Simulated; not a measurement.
**C2H7ClSi: energies of removing a hydrogen, by script**

The task is energies of removing a hydrogen, for C2H7ClSi. SMILES: [SiH3]CCCl.

Computed with the Python package of the program. Level of theory: PBE0+D3(BJ)/cc-pVDZ.

### 1 Starting point

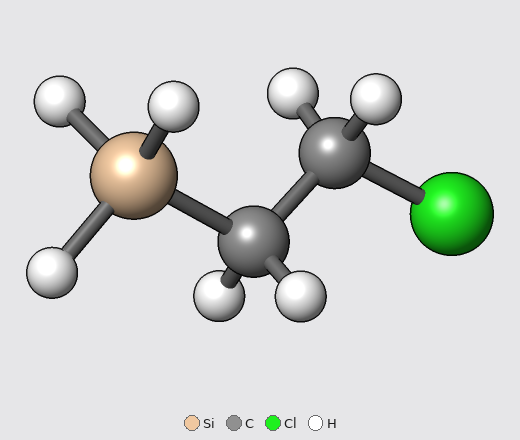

The starting structure, viewed from a chosen angle; silicon light orange, carbon grey, chlorine green, hydrogen white.

The script holds or builds the structure itself.

### 2 The code

c2h7clsi.py reads:

```python
'''Cost of removing each kind of hydrogen from C2H7ClSi, fragments frozen.'''

from dataclasses import dataclass

import dft as az


@dataclass
class Settings:
    basis_set: str = 'cc-pVDZ'
    functional: str = 'PBE0'
    vdw: str = 'd3bj'


settings = Settings()


def energy(molecule, charge=0, unpaired=0):
    calc = (
        molecule.calculation()
        .basis(gaussian=settings.basis_set)
        .functional(settings.functional, dispersion=settings.vdw)
    )
    if charge:
        calc = calc.charge(charge)
    if unpaired:
        calc = calc.spin('collinear', total=unpaired)
    report = calc.run(threads=1).report
    if report['published_state_doubts']:
        print('  doubts:', report['published_state_doubts'])
    return report['free_energy_ev']

def without(molecule, index):
    rest = az.Crystal.molecule()
    for i, site in enumerate(molecule.cartesian_sites):
        if i != index:
            rest = rest.atom(site.symbol, site.position_ang)
    return rest

geometry_ang = [
    ('Si', (0.0628, 1.4781, 0.0626)),
    ('C', (-0.5814, -0.2406, 0.2101)),
    ('C', (0.4084, -1.2778, -0.2461)),
    ('Cl', (-0.1543, -2.907, -0.0401)),
    ('H', (0.3542, 1.8036, -1.3831)),
    ('H', (-1.0387, 2.4817, 0.502)),
    ('H', (1.2595, 1.7207, 0.8796)),
    ('H', (-0.8143, -0.3984, 1.2509)),
    ('H', (-1.4917, -0.3312, -0.3365)),
    ('H', (0.7124, -1.1585, -1.2635)),
    ('H', (1.3485, -1.2274, 0.3846)),
]
mol = az.Crystal.molecule()
for symbol, xyz in geometry_ang:
    mol = mol.atom(symbol, xyz)

whole = energy(mol, 0)
hydrogen = energy(az.Crystal.molecule().atom('H', (0, 0, 0)), 0, 1)
print(f'E(molecule) = {whole:.5f} eV, E(H) = {hydrogen:.5f} eV')
for index in [6, 8, 10]:
    radical = energy(without(mol, index), 0, 1)
    print(f'H{index}: homolysis {23.060548 * (radical + hydrogen - whole):.1f} kcal/mol')
    anion = energy(without(mol, index), -1)
    print(f'H{index}: loss of a proton {23.060548 * (anion - whole):.1f} kcal/mol')
```

### 3 The input behind the calls

The package turns the script's settings into the engine's input (first run):

```yaml
crystal:
  periodic: [false, false, false]
  atoms:
    - { symbol: Si, position_ang: [0.0628, 1.4781, 0.0626] }
    - { symbol: C, position_ang: [-0.5814, -0.2406, 0.2101] }
    - { symbol: C, position_ang: [0.4084, -1.2778, -0.2461] }
    - { symbol: Cl, position_ang: [-0.1543, -2.907, -0.0401] }
    - { symbol: H, position_ang: [0.3542, 1.8036, -1.3831] }
    - { symbol: H, position_ang: [-1.0387, 2.4817, 0.502] }
    - { symbol: H, position_ang: [1.2595, 1.7207, 0.8796] }
    - { symbol: H, position_ang: [-0.8143, -0.3984, 1.2509] }
    - { symbol: H, position_ang: [-1.4917, -0.3312, -0.3365] }
    - { symbol: H, position_ang: [0.7124, -1.1585, -1.2635] }
    - { symbol: H, position_ang: [1.3485, -1.2274, 0.3846] }
basis:
  gaussian:
    orbitals: cc-pVDZ
hamiltonian:
  xc: pbe0
  dispersion: d3bj
```

### 4 Launch

Launch:

```bash
> python c2h7clsi.py
```

The program printed:

```text
E(molecule) = -22578.45770 eV, E(H) = -13.61358 eV
H6: homolysis 91.2 kcal/mol
H6: loss of a proton 389.0 kcal/mol
H8: homolysis 109.3 kcal/mol
H8: loss of a proton 402.0 kcal/mol
H10: homolysis 102.3 kcal/mol
H10: loss of a proton 414.3 kcal/mol
```

It took 33 s on 1 thread of Arm Neoverse V1, shared host; peak memory 0.31 GiB.

### 5 Inputs of later runs

The engine's inputs for some of the other runs:

Run 2, against run 1:

```diff
@@ -4,11 +4 @@
-    - { symbol: Si, position_ang: [0.0628, 1.4781, 0.0626] }
-    - { symbol: C, position_ang: [-0.5814, -0.2406, 0.2101] }
-    - { symbol: C, position_ang: [0.4084, -1.2778, -0.2461] }
-    - { symbol: Cl, position_ang: [-0.1543, -2.907, -0.0401] }
-    - { symbol: H, position_ang: [0.3542, 1.8036, -1.3831] }
-    - { symbol: H, position_ang: [-1.0387, 2.4817, 0.502] }
-    - { symbol: H, position_ang: [1.2595, 1.7207, 0.8796] }
-    - { symbol: H, position_ang: [-0.8143, -0.3984, 1.2509] }
-    - { symbol: H, position_ang: [-1.4917, -0.3312, -0.3365] }
-    - { symbol: H, position_ang: [0.7124, -1.1585, -1.2635] }
-    - { symbol: H, position_ang: [1.3485, -1.2274, 0.3846] }
+    - { symbol: H, position_ang: [0.0, 0.0, 0.0] }
@@ -20,0 +11,3 @@
+magnetization:
+  spin_polarized: true
+  initial_magnetization: 1.0
```

Run 4, against run 1:

```diff
@@ -10 +9,0 @@
-    - { symbol: H, position_ang: [1.2595, 1.7207, 0.8796] }
@@ -20,0 +20 @@
+total_charge: -1.0
```

Run 8, against run 1:

```diff
@@ -14 +13,0 @@
-    - { symbol: H, position_ang: [1.3485, -1.2274, 0.3846] }
@@ -20,0 +20 @@
+total_charge: -1.0
```

### 6 What the script built

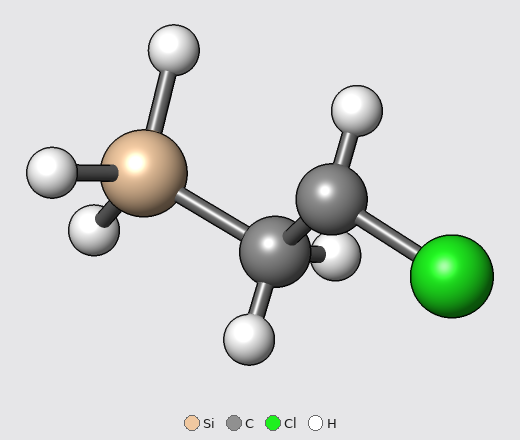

The system of run 8 as the script built it (10 atoms; silicon light orange, carbon grey, chlorine green, hydrogen white).

Lines on the test bed's own set-up are left out of the output.

### 7 What each run gave

From the records of these 8 runs:

```csv
run,system,unpaired or total moment,energy (eV),<S²>,SCF cycles,CPU time (s)
1,C2H7ClSi,not set,-22578.4577,0.00,17,3.7
2,H,1,-13.6136,0.75,6,0.04
3,C2H6ClSi,1,-22560.8910,0.75,18,6.4
4,"C2H6ClSi, charge -1",not set,-22561.5894,0.00,17,3.4
5,C2H6ClSi,1,-22560.1028,0.75,20,6.2
6,"C2H6ClSi, charge -1",not set,-22561.0253,0.00,18,3.6
7,C2H6ClSi,1,-22560.4094,0.75,19,6.1
8,"C2H6ClSi, charge -1",not set,-22560.4926,0.00,17,3.4
```

Totals carry meaning only in balanced differences at one level of theory.

### 8 What came out

| quantity | value |
| --- | --- |
| weakest bond to hydrogen among those tried (homolysis) | H6 (counted from 0), 91.2 kcal/mol |
| easiest loss of a proton among those tried | H6, 389.0 kcal/mol |
| runs compared | 8 |

Atoms are numbered as in the script, from 0. The fragments aren't relaxed and zero-point energy is left out, so these aren't bond dissociation enthalpies. Losing a bare proton in the gas phase costs far more than homolysis, as charges must be parted. All 8 runs converged, in 6 to 20 cycles. Caveats:
- The geometry is a force-field or estimated start, not a minimum of this method, and the basis set is short of its limit. All parts are taken at fixed geometry, without zero-point energy.
- Anions want diffuse functions, which this basis lacks.
